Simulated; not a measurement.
# CH$_{2}$AlGaO: what the fields show

The calculation's input:

```
crystal:
  periodic: [false, false, false]
  atoms:
    - symbol: C
      position_ang: [-0.895067, 0.203251, 0.173569]
    - symbol: Al
      position_ang: [1.341274, -1.024628, -0.205672]
    - symbol: Ga
      position_ang: [-1.393302, 0.399929, 2.192299]
    - symbol: O
      position_ang: [0.173400, -0.422977, 0.987311]
    - symbol: H
      position_ang: [-0.539728, 1.077138, -0.396850]
    - symbol: H
      position_ang: [-1.429268, -0.523334, -0.460487]
basis:
  gaussian:
    orbitals: def2-TZVPD
hamiltonian:
  xc: {name: PBE0}
output: {forces: true, orbitals: {seedname: orbitals}}
```

Command:

```sh
dft run input.yaml --threads 2 --pin off --max-ram 4350MiB --events-out events.jsonl --progress --plain --runs-dir runs
```

Geometry: PBE0-D3(BJ)/def2-SVP.

Computed with an electronic-structure code, isolated molecule in a Gaussian basis; Kohn-Sham density functional theory, functional PBE0.

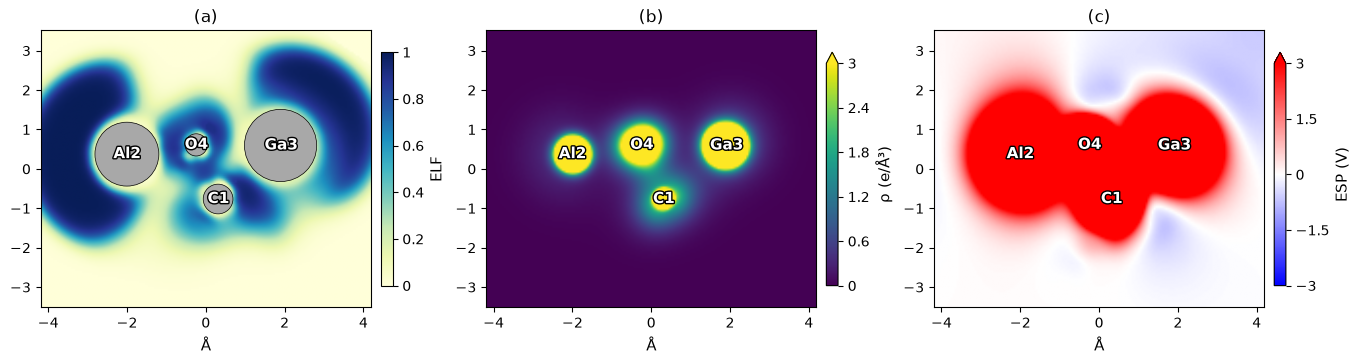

Figure 1. (a) electron localisation function; (b) electron density; (c) molecular electrostatic potential on the plane of atoms Al2, O4 and Ga3. Grey discs cover the atomic cores in the ELF map.

Q: What does the map show?

A: The section cuts through C, Al, Ga and O sites. C–O (1.48 Å): the density is about 1.7 e/Å³ at the midpoint, with its minimum of 1.5 e/Å³ about 0.6 Å from C; the ELF peaks at about 0.85 between the atoms; a shared but strongly polarised pair. Al–O (1.77 Å): the density is about 0.77 e/Å³ at the midpoint; the ELF peaks at about 0.90 in the valence shell of O, 0.6 Å from its nucleus, and is about 0.50 at the midpoint. C–Ga (2.09 Å): the density is about 0.57 e/Å³ at the midpoint; the ELF peaks at about 0.90 in the valence shell of C, 0.7 Å from its nucleus, and is about 0.45 at the midpoint. Ga–O (2.14 Å): ρ at the midpoint is about 0.39 e/Å³; the ELF is about 0.15 at the midpoint. In this plane, outside the dense part of the molecule, the potential is most negative (−0.7 V) near O4.

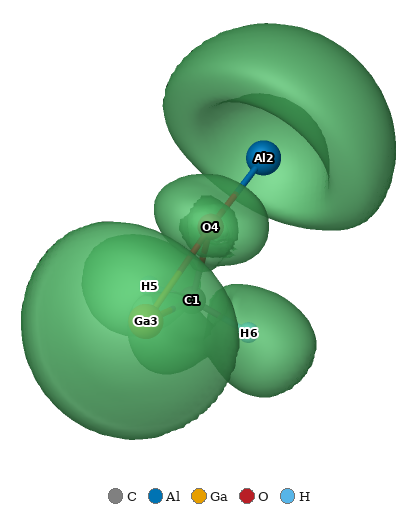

Figure 2. Isosurface of the electron localisation function at 0.75 (green), seen at an oblique angle. Core shells and regions of very low density are left out.

Q: Identify the bonds, lone pairs and shells in this picture.

A: At this value the surface marks out one region on O in which the atom's valence shell and bonds are merged, one lobe on Al, pointing away from the bonds (lone pairs), one lobe on Ga, pointing away from the bonds (lone pairs) and one joined region spread over several atoms (C, H), in which their bonds and any lone pairs are merged.

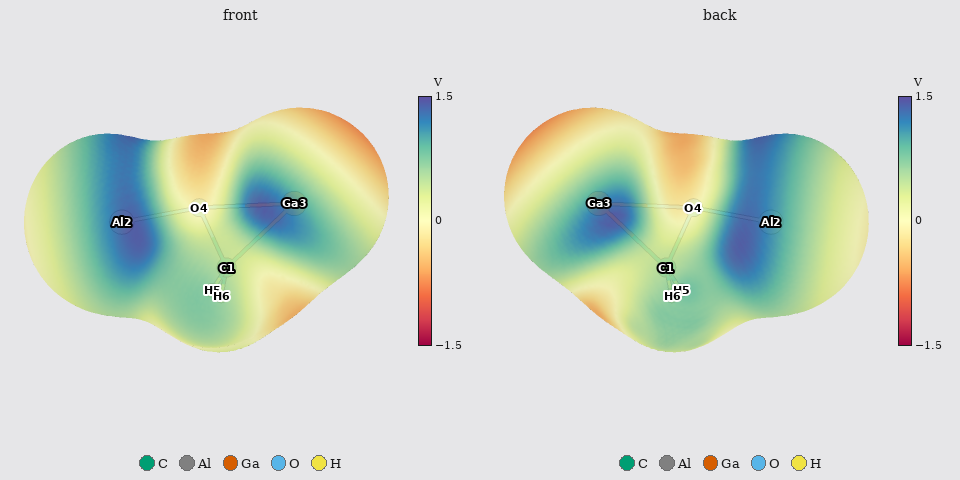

Figure 3. The electrostatic potential painted on the density surface at 0.002 e/bohr³, seen from the front and from behind; the colour scale runs from red (negative) to blue (positive).

Q: Where is the surface potential most negative and most positive?

A: The most negative region (about −0.7 V) lies over O4, the most positive (about +1.4 V) over Al2 and Ga3.

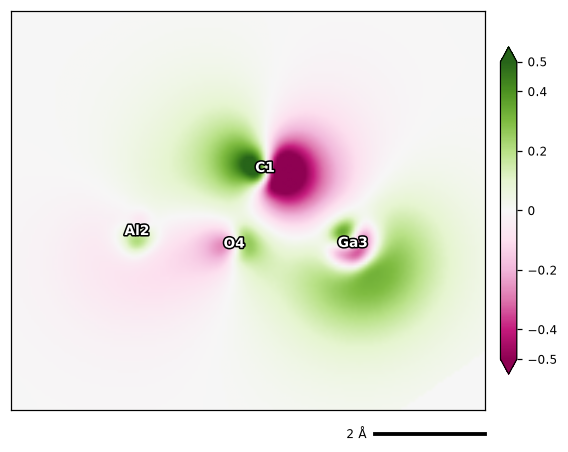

Figure 4. The HOMO on the plane of atoms C1, Ga3 and O4 (values in Å⁻³ᐟ²; the overall sign is arbitrary).

Q: Describe this orbital and give its energy.

A: It lies mainly on Ga3 (about 50 %), C1 (about 35 %) and Al2 (about 5 %). Its energy is −5.69 eV.

The run behind this (6 atoms in its input) took 6.6 s of wall time on 2 threads of Arm Neoverse V1. The host was shared, so the time is rough. The program was a development build.
